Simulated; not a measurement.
## Simulated STM of Fe monolayer on Ru(0001), started ferromagnetic

Wanted: filled- and empty-state images of Fe monolayer on Ru(0001), started ferromagnetic.

Method: plane-wave DFT, PBE, built-in PAW, in the first sound run; inputs show where later runs differ.

In doubt: warnings of the run leave room for a lower electronic state, so energies may not be the lowest and differences between runs may mislead.

## 1. Starting point

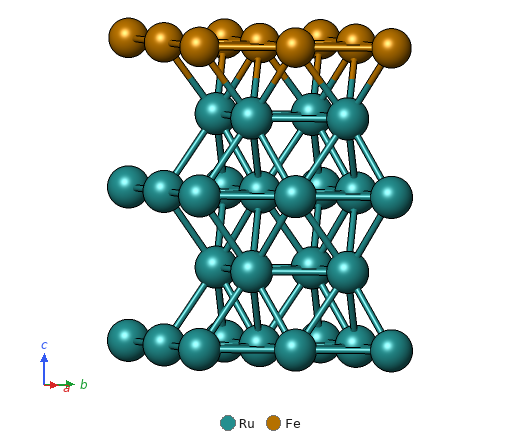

The cell as given, from the side, with the c axis up (ruthenium teal, iron orange). 1×2×1 cells are drawn. Some periodic images of atoms are drawn too.

The cell holds 10 atoms: 8 Ru and 2 Fe. Cell: a = 5.400 Å, b = 2.700 Å, c = 25.431 Å, α = 90.0°, β = 90.0°, γ = 60.0°. Vacuum lies along c.

## 2. Relaxation

The structure is relaxed first, because levels and dipoles at a surface follow the positions of the outer atoms.

File input.yaml:

```yaml
crystal:
  lattice:
    - [5.4, 0.0, 0.0]
    - [1.35, 2.3382685902, 0.0]
    - [0.0, 0.0, 25.4305687671]
  atoms:
    - { symbol: Ru, position: [0.0, 0.0, 0.3342434091] }
    - { symbol: Ru, position: [0.5, 0.0, 0.3342434091] }
    - { symbol: Ru, position: [0.33333333, 0.66666667, 0.4183311863] }
    - { symbol: Ru, position: [0.83333333, 0.66666667, 0.4183311863] }
    - { symbol: Ru, position: [0.0, 0.0, 0.5024189635] }
    - { symbol: Ru, position: [0.5, 0.0, 0.5024189635] }
    - { symbol: Ru, position: [0.33333333, 0.66666667, 0.5865067406] }
    - { symbol: Ru, position: [0.83333333, 0.66666667, 0.5865067406] }
    - { symbol: Fe, position: [0.0, 0.0, 0.6657565909], spin: 3.0 }
    - { symbol: Fe, position: [0.5, 0.0, 0.6657565909], spin: 3.0 }
magnetization:
  spin_polarized: true
kpoints:
  mp_grid: { grid: [6, 12, 1] }
hamiltonian:
  xc: pbe
scf:
  occupations: { method: fermi_dirac, width: 0.1 }
  convergence: { dr2_threshold: 1.0e-08 }
efield:
  axis: 3
  dipole_correction: true
  ramp_position: 0.97
  ramp_width: 0.06
relax:
  f_tol: 0.015
  max_steps: 90
  constraints: [{ sites: [0, 1, 2, 3] }]
output:
  write_potential: true
  write_density: true
  volumetric_format: npy
```

Command:

```console
> dft run input.yaml --threads 4 --pin off --max-ram 6144MiB --backend cpu --events-out ev --progress --plain --runs-dir out
```

Numbers of over 12 decimals in the logs are rounded to 6 here.

What it wrote:

```text
Engine: dft, aarch64-unknown-linux-gnu
Pseudopotentials: kind: paw
Pseudopotential: Ru, paw, valence charge 16, recommended cutoff 420 eV (normal), Ru.paw
Pseudopotential: Fe, paw, valence charge 16, recommended cutoff 420 eV (normal), Fe.paw
Functional definition: PBE
  parameter kappa = 0.804
  parameter beta = 0.066725
  exchange = pbe_x(kappa = kappa, mu = beta*pi^2/3)
  correlation = pbe_c(beta = beta)
Crystal: 10 atoms, lattice volume = 321.103 Å³
Basis set: ecut = 420 eV, 6283 PW (Γ), exchange–correlation on 80×40×360 points (8 copies of the dense FFT grid, shifted against one another)
Bands: 100, of which v1, the nominal top of the filled ones, is band 80 counted from 1 (79 counted from 0)
Symmetry: 4 space group operations
k-points: 25 of 72 (time reversal used)
Non-local potential: Ru, projectors of the file, l = 0: 3, l = 1: 2, l = 2: 2, l = 3: 1
Non-local potential: Fe, projectors of the file, l = 0: 3, l = 1: 2, l = 2: 3, l = 3: 1
PAW form: soft (Blöchl's): semilocal exchange-correlation on the pseudo side does not see the compensation charge
PAW one-centre angular grid: Ru, 590 points (default); XC on 64 Gauss nodes
PAW one-centre angular grid: Fe, 590 points (default); XC on 64 Gauss nodes
Initial density: superposition of atomic densities (neutral atoms: chi_scale 0, normalization atom)
Starting moments: Σ|m| = 6 μB on 2 of 10 sites
Initial wavefunctions: pseudopotential atomic-orbital guess
Functional: x = pbe(κ = 0.804, μ = 0.219515), c = pbe(β = 0.066725)
SCF iter   1: F=—  HF=-55990.494305 eV  |F-HF|=—  |Δ(HF+E_count)|=         —  Δρ=3.91e-2 (↑3.83e-2 ↓3.91e-2)  dr2=6.43e1  dr2_m=1.10e-1  M=5.243 μB ∫|m|=5.843 μB  β_m=1.00  ethr=3.10e-3  p=0.000 e·Å  D=2.48e-7 V/Å  ΔV_dip=-0.00 eV  dr2_dipole=2.25e1  V_vac-E_F(+/−)=6.15/6.15 eV  ⟨swp⟩=8.0  Hψ=21590  notcnv=0  defer=18
Mixer restart at iter 1: flushing history
efield: sawtooth ramp at fractional position 0.9700 (set: `efield.ramp_position`, or a place that a band, a saddle search or an elastic batch's reference lends), width 0.0600; the density the first Hamiltonian is built on has a dipole p = 0.000 e·Å; the dipole correction subtracts the counter field D = 2.48e-7 V/Å, which shifts the + side's vacuum level by -0.00 eV against the − side's; the planar-averaged density in the ramp window peaks in size at 1.5e-5 e/Å³
preconditioner: auto → LDOS  [metal: Δε(μ)=0.011 eV  Ē_g=5.364 eV  σ=0.100 eV  W_gap=0.03  n_scr=62 (ndim 8)  ℏωp=18.5 eV  f_vac=0.526  D(μ)=10.32/eV (n_scr^D=62)]
spin=Collinear: LDOS preconditioning applied to the charge; magnetization (m = ρ↑ − ρ↓) channel mixes plain (no charge-response kernel on spin).
SCF iter   2: F=—  HF=-55986.295716 eV  |F-HF|=—  |Δ(HF+E_count)|=    4.20e0  Δρ=1.80e-2 (↑1.79e-2 ↓1.80e-2)  dr2=2.04e1  dr2_m=6.14e-3  M=5.081 μB ∫|m|=5.973 μB  β_m=0.40  ethr=3.10e-3  p=0.004 e·Å  D=2.46e-3 V/Å  ΔV_dip=-0.06 eV  dr2_dipole=8.01e0  V_vac-E_F(+/−)=5.77/5.83 eV  ⟨swp⟩=2.2  Hψ=9533  notcnv=0  defer=53
density mixer auto → msr1: a metal under ldos (density of states about μ 2.32 of a free-electron gas's, 62 screened modes)
SCF iter   3: F=—  HF=-55985.957420 eV  |F-HF|=—  |Δ(HF+E_count)|=   3.38e-1  Δρ=6.08e-3 (↑6.08e-3 ↓5.40e-3)  dr2=3.27e-1  dr2_m=2.43e-2  M=5.027 μB ∫|m|=6.136 μB  β_m=0.45  ethr=3.10e-3  p=0.015 e·Å  D=8.26e-3 V/Å  ΔV_dip=-0.21 eV  dr2_dipole=1.89e-2  V_vac-E_F(+/−)=5.29/5.50 eV  ⟨swp⟩=2.7  Hψ=8119  notcnv=0  defer=53
SCF iter   4: F=—  HF=-55986.099888 eV  |F-HF|=—  |Δ(HF+E_count)|=   1.42e-1  Δρ=3.20e-3 (↑3.20e-3 ↓2.79e-3)  dr2=1.23e-1  dr2_m=1.09e-2  M=5.048 μB ∫|m|=6.113 μB  β_m=0.65  ethr=2.04e-4  p=0.018 e·Å  D=1.01e-2 V/Å  ΔV_dip=-0.26 eV  dr2_dipole=1.99e-2  V_vac-E_F(+/−)=5.06/5.31 eV  ⟨swp⟩=2.2  Hψ=8586  notcnv=0  defer=49
SCF iter   5: F=—  HF=-55986.172596 eV  |F-HF|=—  |Δ(HF+E_count)|=         —  Δρ=3.62e-3 (↑3.62e-3 ↓1.96e-3)  dr2=3.56e-2  dr2_m=1.85e-2  M=4.962 μB ∫|m|=5.994 μB  β_m=0.65  ethr=7.69e-5  p=0.031 e·Å  D=1.76e-2 V/Å  ΔV_dip=-0.45 eV  dr2_dipole=2.47e-4  V_vac-E_F(+/−)=4.75/5.19 eV  ⟨swp⟩=2.1  Hψ=8110  notcnv=0  defer=48
SCF iter   6: F=—  HF=-55986.170490 eV  |F-HF|=—  |Δ(HF+E_count)|=   2.11e-3  Δρ=1.13e-3 (↑8.51e-4 ↓1.13e-3)  dr2=6.04e-3  dr2_m=2.41e-3  M=4.985 μB ∫|m|=5.985 μB  β_m=0.80  ethr=2.23e-5  p=0.034 e·Å  D=1.93e-2 V/Å  ΔV_dip=-0.49 eV  dr2_dipole=1.93e-3  V_vac-E_F(+/−)=4.62/5.11 eV  ⟨swp⟩=2.7  Hψ=9232  notcnv=0  defer=48
SCF iter   7: F=—  HF=-55986.172671 eV  |F-HF|=—  |Δ(HF+E_count)|=   2.18e-3  Δρ=1.29e-3 (↑1.29e-3 ↓4.50e-4)  dr2=6.94e-3  dr2_m=1.27e-3  M=4.968 μB ∫|m|=5.962 μB  β_m=0.62  ethr=3.77e-6  p=0.036 e·Å  D=2.06e-2 V/Å  ΔV_dip=-0.52 eV  dr2_dipole=5.30e-4  V_vac-E_F(+/−)=4.56/5.08 eV  ⟨swp⟩=2.6  Hψ=10127  notcnv=0  defer=48
SCF iter   8: F=—  HF=-55986.170669 eV  |F-HF|=—  |Δ(HF+E_count)|=   2.00e-3  Δρ=1.23e-4 (↑7.31e-5 ↓1.23e-4)  dr2=2.33e-4  dr2_m=1.44e-5  M=4.980 μB ∫|m|=5.968 μB  β_m=0.66  ethr=3.77e-6  p=0.037 e·Å  D=2.11e-2 V/Å  ΔV_dip=-0.54 eV  dr2_dipole=5.99e-5  V_vac-E_F(+/−)=4.54/5.07 eV  ⟨swp⟩=2.0  Hψ=8509  notcnv=0  defer=48
SCF iter   9: F=—  HF=-55986.170659 eV  |F-HF|=—  |Δ(HF+E_count)|=   9.34e-6  Δρ=4.85e-5 (↑4.14e-5 ↓4.85e-5)  dr2=1.85e-5  dr2_m=2.44e-6  M=4.983 μB ∫|m|=5.971 μB  β_m=0.64  ethr=1.45e-7  p=0.038 e·Å  D=2.14e-2 V/Å  ΔV_dip=-0.55 eV  dr2_dipole=4.46e-6  V_vac-E_F(+/−)=4.52/5.07 eV  ⟨swp⟩=2.7  Hψ=8611  notcnv=0  defer=48
SCF iter  10: F=—  HF=-55986.170667 eV  |F-HF|=—  |Δ(HF+E_count)|=   7.58e-6  Δρ=2.96e-5 (↑2.96e-5 ↓2.21e-5)  dr2=1.44e-5  dr2_m=1.65e-6  M=4.984 μB ∫|m|=5.973 μB  β_m=0.79  ethr=1.16e-8  p=0.038 e·Å  D=2.16e-2 V/Å  ΔV_dip=-0.55 eV  dr2_dipole=9.65e-6  V_vac-E_F(+/−)=4.52/5.07 eV  ⟨swp⟩=2.6  Hψ=9259  notcnv=0  defer=48
SCF iter  11: F=—  HF=-55986.170669 eV  |F-HF|=—  |Δ(HF+E_count)|=   2.02e-6  Δρ=2.12e-5 (↑2.12e-5 ↓1.66e-5)  dr2=3.79e-6  dr2_m=7.13e-7  M=4.985 μB ∫|m|=5.974 μB  β_m=0.65  ethr=9.02e-9  p=0.038 e·Å  D=2.17e-2 V/Å  ΔV_dip=-0.55 eV  dr2_dipole=4.89e-7  V_vac-E_F(+/−)=4.52/5.07 eV  ⟨swp⟩=2.0  Hψ=7017  notcnv=0  defer=48
SCF iter  12: F=—  HF=-55986.170669 eV  |F-HF|=—  |Δ(HF+E_count)|=   4.45e-7  Δρ=7.47e-6 (↑7.47e-6 ↓5.95e-6)  dr2=4.99e-7  dr2_m=8.98e-8  M=4.985 μB ∫|m|=5.974 μB  β_m=0.58  ethr=2.37e-9  p=0.039 e·Å  D=2.17e-2 V/Å  ΔV_dip=-0.55 eV  dr2_dipole=3.46e-8  V_vac-E_F(+/−)=4.52/5.07 eV  ⟨swp⟩=2.8  Hψ=8249  notcnv=0  defer=48
[...]
SCF iter   7: F=—  HF=-55986.187171 eV  |F-HF|=—  |Δ(HF+E_count)|=   8.61e-8  Δρ=3.09e-6 (↑3.09e-6 ↓2.03e-6)  dr2=2.18e-8  dr2_m=1.47e-8  M=5.105 μB ∫|m|=6.105 μB  β_m=0.71  ethr=9.03e-10  p=0.039 e·Å  D=2.17e-2 V/Å  ΔV_dip=-0.55 eV  dr2_dipole=2.26e-12  V_vac-E_F(+/−)=4.52/5.07 eV  ⟨swp⟩=2.0  Hψ=7128  notcnv=0  defer=49
SCF iter   8: F=—  HF=-55986.187171 eV  |F-HF|=—  |Δ(HF+E_count)|=   4.27e-8  Δρ=2.10e-6 (↑2.10e-6 ↓1.44e-6)  dr2=5.34e-8  dr2_m=7.57e-9  M=5.105 μB ∫|m|=6.105 μB  β_m=0.71  ethr=1.36e-11  p=0.039 e·Å  D=2.17e-2 V/Å  ΔV_dip=-0.55 eV  dr2_dipole=2.86e-8  V_vac-E_F(+/−)=4.52/5.07 eV  ⟨swp⟩=3.1  Hψ=11262  notcnv=0  defer=49
SCF iter   9: F=—  HF=-55986.187171 eV  |F-HF|=—  |Δ(HF+E_count)|=   3.26e-8  Δρ=7.85e-7 (↑6.16e-7 ↓7.85e-7)  dr2=2.12e-8  dr2_m=1.19e-9  M=5.105 μB ∫|m|=6.105 μB  β_m=0.81  ethr=1.36e-11  p=0.039 e·Å  D=2.17e-2 V/Å  ΔV_dip=-0.55 eV  dr2_dipole=1.27e-8  V_vac-E_F(+/−)=4.52/5.07 eV  ⟨swp⟩=2.1  Hψ=6499  notcnv=0  defer=49
SCF iter  10: F=—  HF=-55986.187171 eV  |F-HF|=—  |Δ(HF+E_count)|=   1.19e-8  Δρ=4.70e-7 (↑3.38e-7 ↓4.70e-7)  dr2=3.16e-9  dr2_m=3.21e-10  M=5.105 μB ∫|m|=6.104 μB  β_m=0.76  ethr=1.32e-11  p=0.039 e·Å  D=2.17e-2 V/Å  ΔV_dip=-0.55 eV  dr2_dipole=1.05e-9  V_vac-E_F(+/−)=4.52/5.07 eV  ⟨swp⟩=2.1  Hψ=6550  notcnv=0  defer=49
SCF iter  11: F=—  HF=-55986.187171 eV  |F-HF|=—  |Δ(HF+E_count)|=  7.93e-10  Δρ=2.87e-7 (↑2.28e-7 ↓2.87e-7)  dr2=5.58e-10  dr2_m=1.39e-10  M=5.105 μB ∫|m|=6.104 μB  β_m=0.71  ethr=1.97e-12  p=0.039 e·Å  D=2.17e-2 V/Å  ΔV_dip=-0.55 eV  dr2_dipole=4.83e-11  V_vac-E_F(+/−)=4.52/5.07 eV  ⟨swp⟩=3.1  Hψ=10520  notcnv=0  defer=49
SCF iter  12: F=—  HF=-55986.187171 eV  |F-HF|=—  |Δ(HF+E_count)|=   2.30e-9  Δρ=1.11e-6 (↑2.09e-7 ↓1.11e-6)  dr2=3.90e-8  dr2_m=7.24e-10  M=5.105 μB ∫|m|=6.104 μB  β_m=0.65  ethr=1.00e-12  p=0.039 e·Å  D=2.17e-2 V/Å  ΔV_dip=-0.55 eV  dr2_dipole=1.71e-8  V_vac-E_F(+/−)=4.52/5.07 eV  ⟨swp⟩=2.5  Hψ=8429  notcnv=0  defer=49
SCF iter  13: F=-55986.187171 eV  HF=-55986.187171 eV  |F-HF|=2.67e-9  |Δ(HF+E_count)|=  5.53e-10  Δρ=3.19e-7 (↑5.49e-8 ↓3.19e-7)  dr2=2.02e-9  dr2_m=6.63e-11  M=5.105 μB ∫|m|=6.104 μB  ethr=1.00e-12  p=0.039 e·Å  D=2.17e-2 V/Å  ΔV_dip=-0.55 eV  dr2_dipole=8.05e-10  V_vac-E_F(+/−)=4.52/5.07 eV  ⟨swp⟩=6.4  Hψ=25996  notcnv=0
SCF 4 converged in 13 iterations: F = -55986.187171 eV  dr2 = 2.02e-9
relax step   4: F+E_penalty+E_count = -55986.18717135 eV  Δ(F+E_penalty+E_count) = -5.972e-4 eV  max|allowed force component| = 1.299e-3 eV/Å  Δτ_max = 0.0055 Å  (13 SCF iters, accepted)
NSCF: frozen V_eff on 25 k-points
the band table was solved once a step of the walk had ended and its energy, with any forces and stress, was formed, with the checks that follow a solve (22285 applications of the Hamiltonian). They found nothing against the state; the energy, forces and stress were not computed again (output.eigenvalues in the input reference)
WARN: The output density's exchange-correlation potential varies sharply where the density is thin. Do not read a vacuum level from v_tot or v_xc, or from such a field of the output density. On a cell that repeats whose density bears no net charge and no dipole along the vacuum's axis use v_es (v_loc + v_h of the components); under efield.dipole_correction with no amplitude use v_es + v_field, which holds any externa [...]
WARN: an SCF from antiferromagnetic starting moments (0.00, 0.00, 0.00, 0.00, 0.00, 0.00, 0.00, 0.00, -3.00, 3.00 Bohr magnetons, atom by atom) was not made, by what the run has read of turns of its moments that order reads lower: the deck asks for what bars it, or types moments that do (magnetization.spin_polarized, in the input reference, names some of the keys), or the run goes by scf.lower_state_search: light, the default, which as a rule tries one only behind a close that has lost an order of both signs, or on which an open d or half-filled 4f shell of a PAW file has lost a moment that was set nearer to Hund's than to what is left; [rest of the remark cut]
SCF converged after 13 iterations
Magnetization: 5.1050 μB (82.5525 up, 77.4475 down)
Absolute magnetization: 6.1067 μB (∫|ρ↑−ρ↓|, with the PAW one-centre terms)
Spin contamination: 0.9169 ħ² per cell (⟨S²⟩ above its minimum at these occupations)
Per-site moments (μB) at R_I (Å): [(0.022443, 1.091587), (0.022443, 1.091587), (0.034841, 1.091587), (0.034841, 1.091587), (-0.074349, 1.093801), (-0.074349, 1.093801), (-0.089207, 1.067364), (-0.089207, 1.067364), (2.648334, 1.067364), (2.648334, 1.067364)]
Free energy (F): -55986.187171 eV
Harris-Foulkes:  -55986.187171 eV  (|F-HF|=2.67e-9)
Internal energy: -55985.800501 eV  (E = F + TS)
E sigma→0 (E₀):  -55985.993836 eV
Entropy (-TS):   -0.386670 eV (-38.667 meV/atom)
Fermi energy:    6.532133 eV
Dipole field:    D = 0.021734 V/Å  (p = 0.038567 e·Å, saw-weighted, corrected)
Work function:   Φ+ = 4.5202 eV   Φ− = 5.0729 eV
Levels:          The Fermi level and band energies are counted from a zero that moves with the ramp; work functions are not
--- Per-component energies (eV) ---
  E_band       = -3390.330446
  E_kinetic    = 4801.773101
  E_local      = -282388.628282  (includes V_loc(G=0)·N_el)
  E_nonlocal   = 3192.758914
  E_hartree    = 137795.383432
  E_xc         = -1751.986064
  E_vxc        = -2206.154965  (∫ρ·V_xc dr)
  E_paw        = -30424.175384  (= ΣΔE_a)
  E_vpaw       = -2380.649475  (= ΣTr[D̂ρ^β])
  E_aug_tail   = 0.000230  (compensation charges beyond the density's cutoff)
  E_efield     = 0.000419  (sawtooth field / dipole correction)
  E_vefield    = -0.193561  (∫n·V_field dr)
  E_ewald      = 112789.073131
  E_smearing   = -0.386670  (= −TS)
  E_closure    = -0.000000  (closes the sum)
  Σ components = -55986.187171   (vs F -55986.187171, Δ=0.00e0)
--- Forces (eV/Å), atoms counted from 1 ---
  atom   1  Ru    -0.00000004     0.00000003     0.51387352
  atom   2  Ru    -0.00000004     0.00000003     0.51387352
  atom   3  Ru     0.00000008    -0.00000004    -0.51355038
  atom   4  Ru     0.00000008    -0.00000004    -0.51355038
  atom   5  Ru    -0.00000002     0.00000001     0.00012041
  atom   6  Ru    -0.00000002     0.00000001     0.00012041
  atom   7  Ru    -0.00000002     0.00000001     0.00084620
  atom   8  Ru    -0.00000002     0.00000001     0.00084620
  atom   9  Fe     0.00000000    -0.00000000    -0.00129874
  atom  10  Fe     0.00000000    -0.00000000    -0.00129874
  max |Σ_I F_I| component: 1.80e-5 eV/Å
--- Band table (eV; the first three rows and the last of 50) ---
  k-point 0 ↑: bands = [... 76 lower, 5.4959, 5.8079, 5.8185, 5.8185, 6.6211, 6.7143, 6.7438, 6.7642, ... 16 higher]
  k-point 1 ↑: bands = [... 76 lower, 5.4431, 5.6435, 5.6980, 5.7686, 6.2728, 6.3106, 6.4596, 6.6199, ... 16 higher]
  k-point 2 ↑: bands = [... 76 lower, 5.2956, 5.3255, 5.3391, 5.5125, 5.8350, 5.8858, 5.9273, 6.2405, ... 16 higher]
  k-point 24 ↓: bands = [... 76 lower, 6.6392, 6.6392, 6.8262, 6.8262, 7.4818, 7.4818, 7.7964, 7.7964, ... 16 higher]
--- Relaxed structure (4 steps of the walk, 4 accepted, 0 SCFs on fresh bases) ---
  F+E_penalty+E_count = -55986.18717135 eV   max|allowed force component| = 1.299e-3 eV/Å
  atoms:
    - { symbol: Ru, position: [0.0, 0.0, 0.334243] }
    - { symbol: Ru, position: [0.5, 0, 0.334243] }
    - { symbol: Ru, position: [0.333333, 0.66666667, 0.418331] }
    - { symbol: Ru, position: [0.83333333, 0.666667, 0.418331] }
    - { symbol: Ru, position: [-1.5082101562283327e-9, 1.5082101563647877e-9, 0.502680] }
    - { symbol: Ru, position: [0.500000, 1.5082101563647873e-9, 0.502680] }
    - { symbol: Ru, position: [0.333333, 0.666667, 0.587262] }
    - { symbol: Ru, position: [0.833333, 0.666667, 0.587262] }
    - { symbol: Fe, position: [-5.312696654455e-9, 5.312696655876203e-9, 0.668475] }
    - { symbol: Fe, position: [0.500000, 5.312696655876202e-9, 0.668475] }
```

It took 4.3 min on 4 threads of Arm Neoverse V1, shared host; peak memory 1.7 GiB; 17 min of CPU time.

The steps of the relaxation:

| step | energy less that of the first step (eV) | largest force component (eV/Å) |
| --- | --- | --- |
| 1 | 0.0000 | 0.2768 |
| 2 | -0.0121 | 0.1962 |
| 3 | -0.0159 | 0.0724 |
| 4 | -0.0165 | 0.0013 |

The run keeps the 4 symmetry operations that it works with, so distortions that break them were not tested.

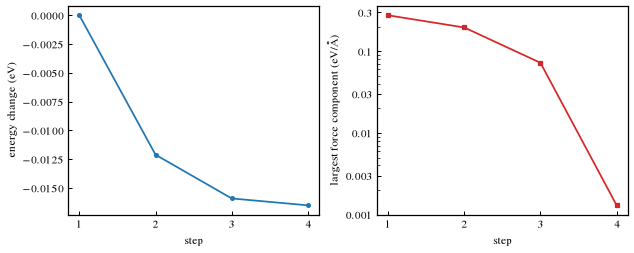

Energy and largest force along the relaxation.

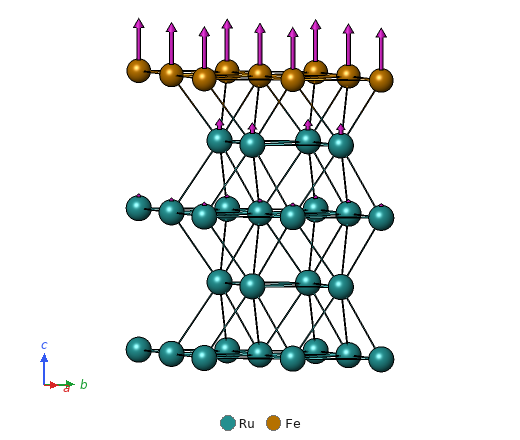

Displacements in the relaxation, exaggerated; the longest in the cell stands for 0.07 Å. 1×2×1 cells are drawn. Some periodic images of atoms are drawn too.

The atoms that moved most (Å):

| atom | dx | dy | dz | length |
| --- | --- | --- | --- | --- |
| Fe10 | 0.000 | 0.000 | 0.069 | 0.069 |
| Fe9 | 0.000 | 0.000 | 0.069 | 0.069 |
| Ru7 | 0.000 | 0.000 | 0.019 | 0.019 |
| Ru8 | 0.000 | 0.000 | 0.019 | 0.019 |
| Ru5 | 0.000 | 0.000 | 0.007 | 0.007 |
| Ru6 | 0.000 | 0.000 | 0.007 | 0.007 |

Numbers from this step:

```yaml
energy_at_zero_smearing: -55985.9938 eV
total_moment: 5.105 μB
work_function_upper_face: 4.520 eV
work_function_lower_face: 5.073 eV
dipole_along_the_normal: 0.03857 e·Å
step_between_the_vacuum_levels: -0.5527 eV
```

Site moment by atom:

| atom | site moment (μB) |
| --- | --- |
| Ru1 | 0.02 |
| Ru2 | 0.02 |
| Ru3 | 0.03 |
| Ru4 | 0.03 |
| Ru5 | -0.07 |
| Ru6 | -0.07 |
| Ru7 | -0.09 |
| Ru8 | -0.09 |
| Fe9 | 2.65 |
| Fe10 | 2.65 |

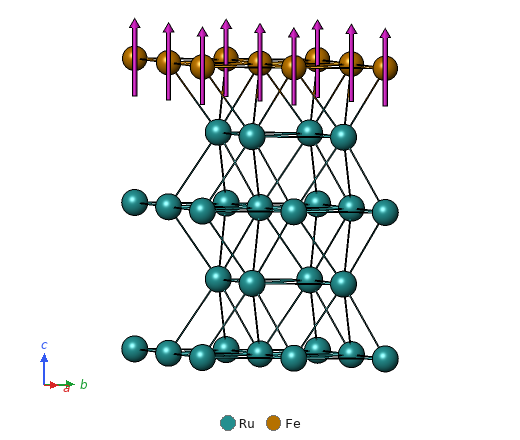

Site moment as arrows, the longest 2.65 μB. Up and down stand for the sign. Arrows give size and sign along the axis of quantisation, drawn up and down the page. 1×2×1 cells are drawn. Some periodic images of atoms are drawn too.

The relaxation took 4 steps and lowered the energy by 0.017 eV; the largest force on the free atoms ends at 0.0013 eV/Å.

The work function of the upper face is 4.52 eV.

(Part 1 of 3 ends here.)

[Logs are printed without paths, hosts, clocks, repeated set-up lines and the standing remarks that a program may print on its own settings, such as how far it seeks lower states.]

[Hosts, paths, dates, database ids (printed as entryN), source tags and the programs' standing remarks are cut or masked in the printed files.]
